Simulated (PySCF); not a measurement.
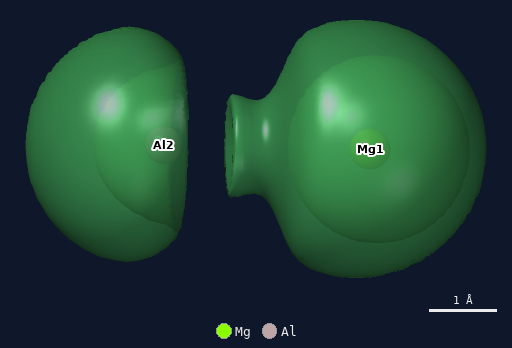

Figure 1: MgAl (charge +1). Isosurface of the ELF at 0.8 (green), seen from one side. Only the valence region is drawn (cores and ρ < 0.01 e/Å³ removed).

The calculation used PBE0/pcseg-2, non-relativistic, at a bond length of 3.126 Å (PySCF).

> Where are the electrons localised?

At this value the surface marks out one region wrapped around Al (its valence shell) and one region wrapped around Mg (its valence shell).

Values along some short contacts:
Mg–Al (3.13 Å): the ELF peaks at about 0.90 in the valence shell of Al, 1.3 Å from its nucleus, and is about 0.90 at the midpoint.
